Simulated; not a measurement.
# puckered GeSe 3 layers: electron bands

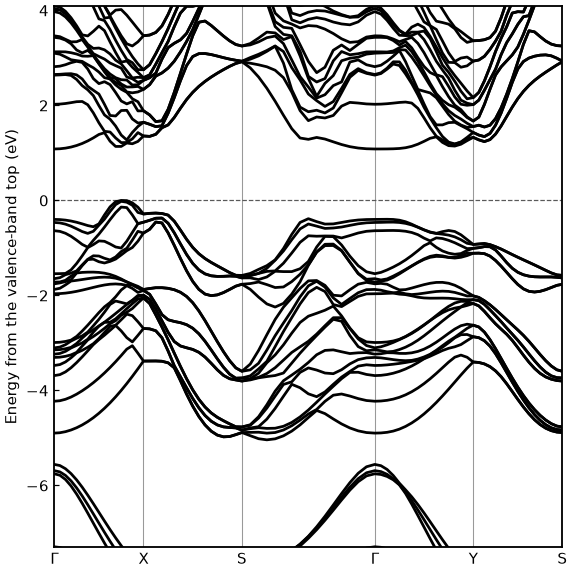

Puckered GeSe 3 layers; a = 4.333 Å and b = 3.924 Å in the plane. The plot shows bands taken from a PBE calculation by the program (a plane-wave cutoff of 420 eV and 10 × 12 × 1 k-points). Zero is the top of the valence band.

Along this path the valence-band top lies between X and Γ (about 25 % of the way from X) and the conduction-band bottom at Γ. The gap between them is 1.08 eV and indirect; the smallest vertical gap is 1.14 eV, between X and Γ (about 25 % of the way from X). The uppermost set of filled bands, 18 in number, spans 5.0 eV on these lines. Gaps from PBE tend to fall short of measured ones, often by a third or more. The run leaves out spin–orbit coupling, which splits some of these bands by up to a few tenths of an eV.

The run (SCF, bands and DOS, PBE-D3(BJ), GeSe, 12 atoms, k-mesh 10×12×1, cutoff 420 eV) took 2.7 min on 4 threads of Intel Xeon Platinum 8259CL at 2.50GHz (Skylake/Cascade Lake), shared host.
